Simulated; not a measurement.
# ZrC/MoSe2/ZrC: predicting the conductance of a thicker barrier

How it was computed: unnamed code, plane waves with PAW datasets, PBE. Interfaces are relaxed in a short slab (with D3(BJ) where the barrier is layered), set between ideal electrode layers that go on as semi-infinite leads, and the zero-bias conductance G at 300 K comes from T(E) on a typed mesh. The error is the largest of the program's estimates from energy step, mesh, the leads' potential steps and neutrality; its separate bound for narrow resonances between the energies solved isn't counted and can be far larger. The lower electrode is ZrC (rock salt 111), the upper ZrC (rock salt 111) and the barrier MoSe2 (3R layers), on a net of side 3.33 Å; d is the distance between the electrodes' last planes.

Runs in hand:

```tsv
planes in the barrier	d (Å)	G (S/m²)	error (%)	lead step (meV)
3	8.90	6.17e13	44	6
6	15.18	1.65e13	50	5
```

Task: A further run has 9 planes, d = 21.46 Å. Fit G ∝ exp(−βd) to the rows shown and predict its conductance.

A: Through two points, β = ln(6.17e13 / 1.65e13) / (15.18 − 8.90) = 1.32 / 6.28 = 0.210 Å⁻¹. From the last point shown, G = 1.65e13 × exp(−0.210 × 6.28) = 4.43e12 S/m².

What the calculation gave: The run gave 9.54e11 S/m², with an error estimate of 70 % and a lead step of 8 meV. The prediction is 4.65 times that, too high by a factor of 4.6. Step by step the slopes are 0.21 and 0.45 Å⁻¹, rising with thickness. How much of this is a real bend and how much error of the rows wasn't traced.

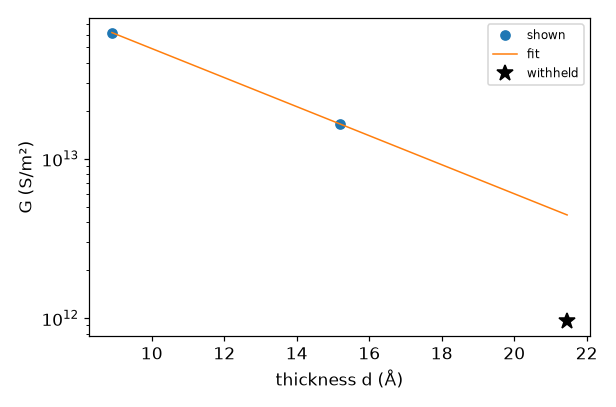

Fit and withheld run.

**Limits.** The interfaces are ideal, one cell wide, strained to a common net and relaxed from one registry with their symmetry kept. PBE's gaps are too small, so true decay constants are likely larger where the Fermi level lies deep in a gap. No spin-orbit coupling, phonons, disorder or image charges enter. The rows shown are chosen by tests on error estimates (under 100 to 120 %), lead steps (under 150 meV, though the program warns over 25), intact interfaces and, for fits, a steady trend in the rows shown; the data set holds 414 series of this kind, and not all pass.

Measured cost of this study's runs, whether or not they are used above (cutoff 420 eV), all on 4 threads of Arm Neoverse V1, shared host:

| run | level | formula | atoms | k-mesh | wall time |
| --- | --- | --- | --- | --- | --- |
| cell relaxation | PBE+D3(BJ) | ZrC | 6 | 12×12×4 | 11 s |
| relaxation of atoms | PBE+D3(BJ) | Zr2MoC2Se2 | 14 | 8×8×1 | 63 s |
| SCF and transmission | PBE | Zr16MoC14Se2 | 33 | 12×12×1 | 3.6 min |
| SCF and transmission | PBE | Zr8MoC7Se2 | 36 | 12×12×1 | 4.5 min |
| SCF and transmission | PBE | Zr16Mo3C14Se6 | 39 | 12×12×1 | 6.3 min |

[Logs are printed without paths, hosts, clocks, repeated set-up lines and the standing remarks that a program may print on its own settings, such as how far it seeks lower states.]
